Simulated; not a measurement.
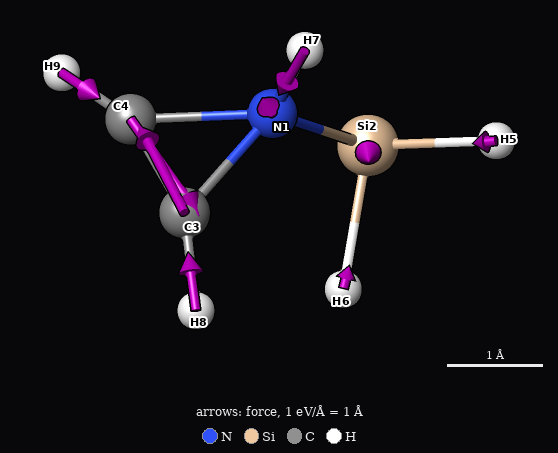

Starting geometry of C2H5NSi with the computed forces as purple arrows. Style: ball-and-stick. Shown at a tilt.



Computed with RKS PBE0-D4/def2-TZVP. Set-up: force threshold 0.005 eV/Å; at most 200 steps.

> Is this structure relaxed? If not, where do the atoms go?

It isn't relaxed: the largest force vector, on C4, is 1.34 eV/Å. The final displacements follow the starting forces only in part (cosine between the two patterns 0.47). H9 moves most after the best rigid fit: 0.065 Å. Largest moves by element: H 0.065 Å, C 0.035 Å, N 0.031 Å, Si 0.010 Å. Among the contacts that change: C3–C4 1.305 → 1.277 Å, N1–Si2 1.963 → 1.937 Å, C3–H8 1.094 → 1.075 Å, Si2–H5 1.544 → 1.525 Å. Over 9 geometry steps the energy falls by 1.48 kcal/mol. Largest force component: 1.3 eV/Å at the start, 0.0018 eV/Å at the end. The run took 38 s on 2 threads of Arm Neoverse V1, on a shared host.
